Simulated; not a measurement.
System: the plutonium ion Pu⁷⁹⁺, configuration [Ne] 3s2 3p3 (3p1/2: 2, 3p3/2: 1). Computed with the in-house radial solver: Dirac Kohn-Sham, PBE, spin-unpolarised, spherical densities, finite nucleus.

Wanted: the large and small radial components of the 2p3/2 spinor.

The spinor has κ = −2: the large component has l = 1 and 0 radial nodes, the small one has l = 2. The small component carries 2.7 % of the norm; ⟨r⟩ = 0.0539 bohr and the eigenvalue is −25.13 keV.

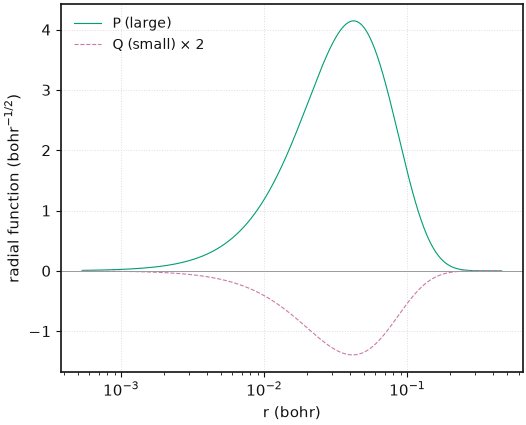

Run time: the run behind this took 0.05 s of wall time on one thread (processor not recorded).
